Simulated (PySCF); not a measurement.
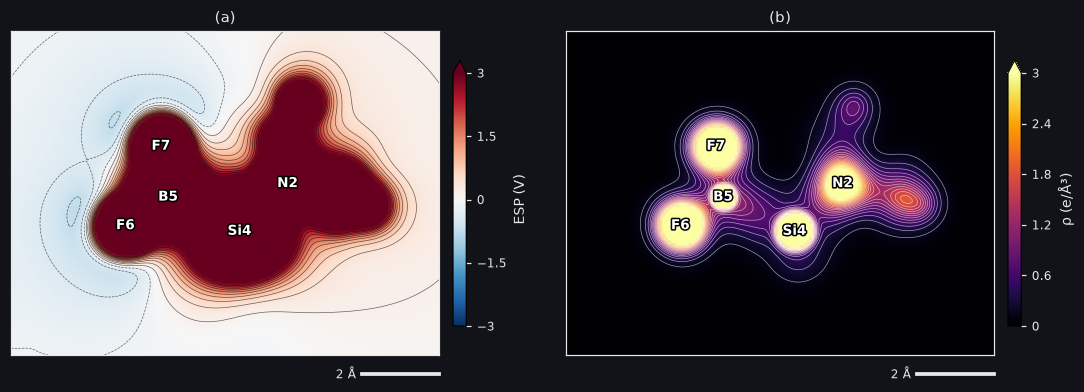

Figure 1: C2H8BF2NSi (SMILES CN(C)[SiH2]B(F)F). (a) molecular electrostatic potential; (b) total electron density on the plane of atoms Si4, B5 and F7.

Geometry: PBE0-D3(BJ)/def2-SVP.

The calculation used PySCF, PBE0/pcSseg-1, SCF density, gas phase, non-relativistic.

```xyz
15

C    -0.7934    0.8400    1.0068
N    -0.4691   -0.2668    0.1405
C    -1.5392   -1.2186   -0.0172
Si    0.8121   -0.1559   -1.0251
B     2.4461    0.7112   -0.1850
F     3.5503    0.8980   -0.8841
F     2.4837    1.1271    1.0686
H    -1.6367    1.4520    0.6267
H     0.0722    1.5048    1.1372
H    -1.0786    0.4785    2.0123
H    -1.2096   -2.0788   -0.6196
H    -1.8629   -1.6065    0.9664
H    -2.4348   -0.7865   -0.5097
H     1.1498   -1.5427   -1.4757
H     0.4983    0.6216   -2.2787
```

Q: Interpret the plot.

A: The section cuts through N, Si, B and F sites.
B–F (1.32 Å): ρ is about 2.2 e/Å³ halfway.
Si–N (1.74 Å): ρ at the midpoint is about 1.1 e/Å³.
Si–B (2.03 Å): ρ is about 0.8 e/Å³ halfway.
Outside the dense part of the molecule the potential is most negative (−0.8 V) near F6.

Cost: the PBE0/pcSseg-1 NMR shielding run behind this (15 atoms in its input) needed 45 s (wall time) on one thread of Arm Neoverse N1, with a peak memory of 0.79 GiB. The host was shared, so the time is rough.
